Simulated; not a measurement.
# Calculations on CH₅AlCl₂

### Relaxation

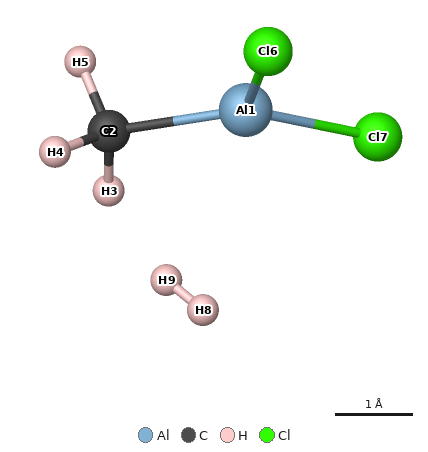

This is the input geometry for a relaxation of CH$_{5}$AlCl$_{2}$. A ball-and-stick model, seen at a tilt.

The run was meant to prepare an end point of a later path (reaction) calculation, from a guessed geometry; whether the relaxed structure still is that end point isn't judged here.

Computed with RHF/def2-SVP.

The input:
```yaml
crystal:
  periodic: [false, false, false]
  atoms:
    - { symbol: Al, position_ang: [0.008841, 0.181985, 0.191757] }
    - { symbol: C, position_ang: [0.010018, 0.163953, 2.151168] }
    - { symbol: H, position_ang: [-0.930598, -0.22333, 2.548751] }
    - { symbol: H, position_ang: [0.834502, -0.437064, 2.5413] }
    - { symbol: H, position_ang: [0.135535, 1.175768, 2.551838] }
    - { symbol: Cl, position_ang: [1.796569, 0.082146, -0.911377] }
    - { symbol: Cl, position_ang: [-1.762424, 0.405163, -0.920052] }
    - { symbol: H, position_ang: [-0.290602, -2.488445, 0.821555] }
    - { symbol: H, position_ang: [-0.230041, -2.003876, 1.34076] }
basis:
  gaussian: { orbitals: def2-SVP }
hamiltonian:
  xc: hf
relax:
  f_tol: 0.03
  max_steps: 50
output:
  orbitals: {}
```

Run as
```bash
dft run input.yaml --threads 1 --pin off --max-ram 2048MiB --backend cpu --events-out ev --progress --plain --runs-dir out
```

> Where does the relaxation end?

The largest move after the best rigid fit is that of H9, 1.01 Å. Largest moves by element: H 1.01 Å, C 0.29 Å, Cl 0.24 Å, Al 0.15 Å. Some distances before and after: H8–H9 0.713 → 0.747 Å, Al1–C2 1.959 → 1.941 Å. The energy falls by 18.8 kJ/mol in 21 accepted moves (26 points after the start). The largest force component goes from 1.1 to 0.024 eV/Å. The line search rejected the trial steps at points 4, 10, 12, 20, 22 of the run, counted from 0. The forces were under the threshold at step 6 (counted from 0), but the run went on from there. Cost: 47 s on 1 thread of Arm Neoverse V2, with other jobs on the host, peak memory 0.17 GiB.

Final geometry:

```xyz
9

Al    0.0466    0.2333    0.3307
C     0.0501    0.4318    2.2620
H    -0.8693    0.0490    2.7107
H     0.9008   -0.0801    2.7181
H     0.1283    1.4905    2.5297
Cl    1.8343    0.0915   -0.7680
Cl   -1.7400    0.2167   -0.7812
H    -0.7250   -2.7290    0.5038
H    -0.0541   -2.8474    0.8098
```

After the run, drawn alike:

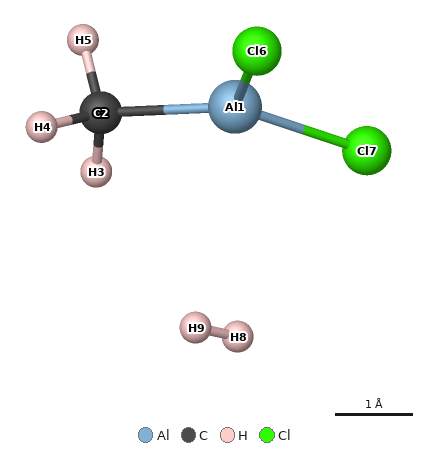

Limits of the set-up: the start holds two separate molecules, 2.2 Å apart at their closest, whose relative position is a soft coordinate and is computed without a dispersion correction; Hartree-Fock leaves out electron correlation.

### Relaxation

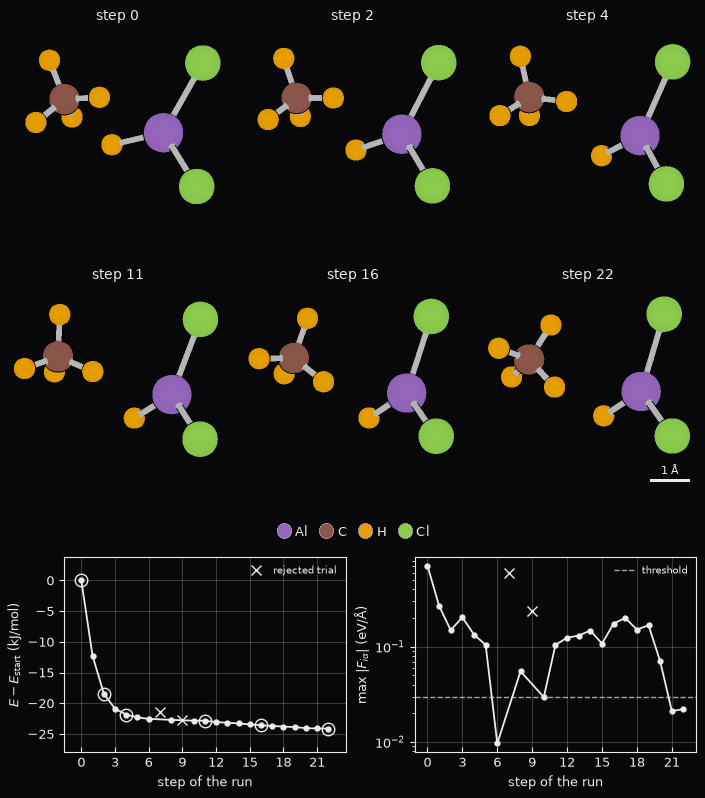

Frames of a relaxation of CH₅AlCl₂, marked on the history of the run. The picture is a ball-and-stick view, seen at a tilt.

The run was meant to prepare an end point of a later path (reaction) calculation, from a guessed geometry; whether the relaxed structure still is that end point isn't judged here.

Computed with an electronic-structure code, RHF/def2-SVP. (no spin polarisation; force threshold 0.03 eV/Å; at most 50 steps)

Describe the path.

Over 20 accepted moves (22 points after the start) the energy falls by 24.1 kJ/mol. The largest force component goes from 0.71 to 0.022 eV/Å. The line search rejected the trial steps at points 7, 9 of the run, counted from 0. The forces were under the threshold at step 6 (counted from 0), but the run went on from there. The largest move after the best rigid fit is that of an H atom, 0.92 Å. Largest moves by element: H 0.92 Å, Cl 0.30 Å, Al 0.26 Å, C 0.18 Å. Among the contacts that change: C–H 1.101 → 1.091 Å. Cost: 39 s on 1 thread of Arm Neoverse V2 (shared host), peak memory 0.17 GiB. From step 0 to 2: an H atom moves most (0.39 Å), energy −18.4 kJ/mol. From step 2 to 4: an H atom moves most (0.40 Å), energy −3.42 kJ/mol. From step 4 to 11: an H atom moves most (0.31 Å), energy −1.01 kJ/mol. From step 11 to 16: an H atom moves most (0.35 Å), energy −0.74 kJ/mol. From step 16 to 22: an H atom moves most (0.35 Å), energy −0.55 kJ/mol.

```json
{"step": "0", "E − E(0), kJ/mol": "0.00", "largest force component, eV/Å": "0.7118", "note": ""}
{"step": "1", "E − E(0), kJ/mol": "-12.25", "largest force component, eV/Å": "0.2693", "note": ""}
{"step": "2", "E − E(0), kJ/mol": "-18.40", "largest force component, eV/Å": "0.1496", "note": ""}
{"step": "3", "E − E(0), kJ/mol": "-20.89", "largest force component, eV/Å": "0.2042", "note": ""}
{"step": "4", "E − E(0), kJ/mol": "-21.82", "largest force component, eV/Å": "0.1342", "note": ""}
{"step": "5", "E − E(0), kJ/mol": "-22.30", "largest force component, eV/Å": "0.1049", "note": ""}
{"step": "6", "E − E(0), kJ/mol": "-22.52", "largest force component, eV/Å": "0.0097", "note": ""}
{"step": "7", "E − E(0), kJ/mol": "-21.35", "largest force component, eV/Å": "0.6000", "note": "rejected"}
{"step": "8", "E − E(0), kJ/mol": "-22.69", "largest force component, eV/Å": "0.0553", "note": ""}
{"step": "9", "E − E(0), kJ/mol": "-22.69", "largest force component, eV/Å": "0.2375", "note": "rejected"}
{"step": "10", "E − E(0), kJ/mol": "-22.82", "largest force component, eV/Å": "0.0296", "note": ""}
{"step": "11", "E − E(0), kJ/mol": "-22.83", "largest force component, eV/Å": "0.1047", "note": ""}
{"step": "12", "E − E(0), kJ/mol": "-23.05", "largest force component, eV/Å": "0.1246", "note": ""}
{"step": "13", "E − E(0), kJ/mol": "-23.15", "largest force component, eV/Å": "0.1313", "note": ""}
{"step": "14", "E − E(0), kJ/mol": "-23.28", "largest force component, eV/Å": "0.1482", "note": ""}
{"step": "15", "E − E(0), kJ/mol": "-23.43", "largest force component, eV/Å": "0.1081", "note": ""}
{"step": "16", "E − E(0), kJ/mol": "-23.57", "largest force component, eV/Å": "0.1754", "note": ""}
{"step": "17", "E − E(0), kJ/mol": "-23.68", "largest force component, eV/Å": "0.2013", "note": ""}
{"step": "18", "E − E(0), kJ/mol": "-23.78", "largest force component, eV/Å": "0.1515", "note": ""}
{"step": "19", "E − E(0), kJ/mol": "-23.87", "largest force component, eV/Å": "0.1685", "note": ""}
{"step": "20", "E − E(0), kJ/mol": "-24.04", "largest force component, eV/Å": "0.0705", "note": ""}
{"step": "21", "E − E(0), kJ/mol": "-24.09", "largest force component, eV/Å": "0.0212", "note": ""}
{"step": "22", "E − E(0), kJ/mol": "-24.12", "largest force component, eV/Å": "0.0222", "note": ""}
```

Limits of the set-up: Hartree-Fock leaves out electron correlation.

### Path

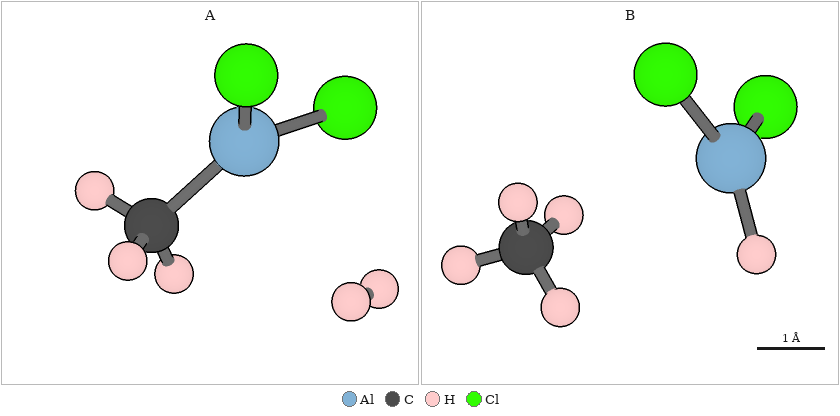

The two relaxed end points of a path for CH5AlCl2, made up at the start of CH$_{3}$AlCl$_{2}$ and H2. A ball-and-stick model, seen at a tilt.

The calculation used RHF/def2-SVP.

Settings: 5 movable images; climbing image; force threshold 0.05 eV/Å; iteration limit 60.

Start:
```xyz
9

Al    0.0519    0.2221    0.3234
C     0.0442    0.4469    2.2518
H    -0.8782    0.0709    2.7002
H     0.8917   -0.0594    2.7199
H     0.1216    1.5091    2.5056
Cl    1.8460    0.0640   -0.7626
Cl   -1.7281    0.1916   -0.7988
H    -0.7231   -2.7371    0.5323
H    -0.0542   -2.8518    0.8438
```

End:
```xyz
9

Al   -0.2213   -0.6820   -0.8006
C     0.0933   -0.1993    2.7358
H    -0.8236    0.2453    2.3464
H     0.2115    0.0905    3.7795
H     0.9531    0.1609    2.1700
Cl    1.5563    0.3617   -1.1831
Cl   -2.0293    0.3753   -0.8893
H    -0.2033   -2.2093   -0.5151
H     0.0350   -1.2869    2.6721
```

What barrier does the band find between them, and by what path?

The energy climbs by 182.8 kJ/mol to image 3 and then falls by 230.3 kJ/mol, so the end point sits at −47.6 kJ/mol. Breaking: Al1–C2 (1.94 → 2.11 at the top → 3.58 Å), H8–H9 (0.75 → 1.05 at the top → 3.33 Å). Forming: Al1–H8 (3.07 → 1.72 at the top → 1.55 Å), C2–H9 (3.59 → 1.50 at the top → 1.09 Å). The band converged in 18 iterations. The largest component of the band force went from 11 to 0.045 eV/Å. The climbing image converged on the top of the path. Its vibrational analysis gives one imaginary mode (1841i cm⁻¹), as a transition state must have.

Energies of the converged images:

| image | path (Å) | E (kJ/mol) |
| --- | --- | --- |
| 0 | 0.00 | 0.0 |
| 1 | 0.82 | 2.4 |
| 2 | 1.65 | 30.9 |
| 3 | 2.47 | 182.8 |
| 4 | 3.52 | -28.2 |
| 5 | 4.56 | -46.0 |
| 6 | 5.60 | -47.6 |

The geometry at the top of the path:

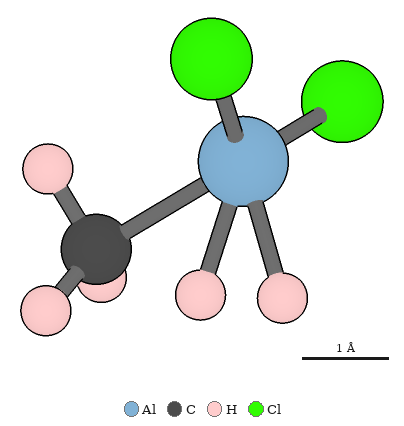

Limits of the set-up: the start holds two separate molecules, 3.1 Å apart at their closest, whose relative position is a soft coordinate and is computed without a dispersion correction; Hartree-Fock leaves out electron correlation.
